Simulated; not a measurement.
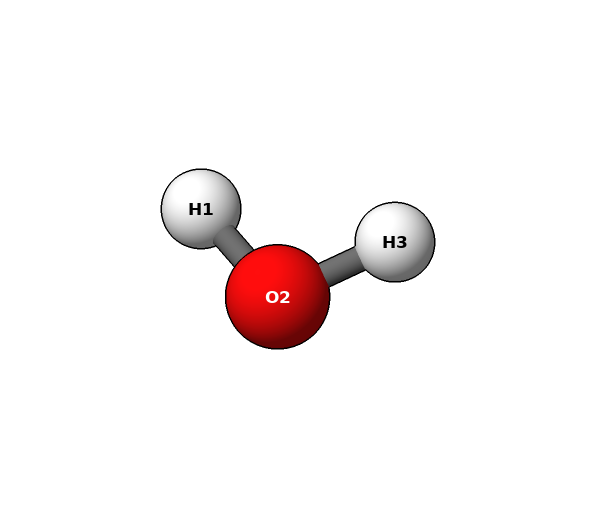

The questions are on Mulliken charges. The geometry was computed by an optimisation with PBE0-D4/def2-TZVP. Level of theory: RKS PBE0-D4/def2-TZVP.

List the Mulliken charges.

| atom | value (e) |
| --- | --- |
| H1 | 0.32 |
| O2 | −0.65 |
| H3 | 0.32 |

Mulliken values depend strongly on the basis set and can even reverse the polarity of a bond.

Time and hardware: the PBE0-D4/def2-TZVP relaxation behind this (3 atoms in its input) took 1.1 s (wall time) on 4 threads of AMD EPYC 7R13. The host was shared with other jobs. The program was a development build.
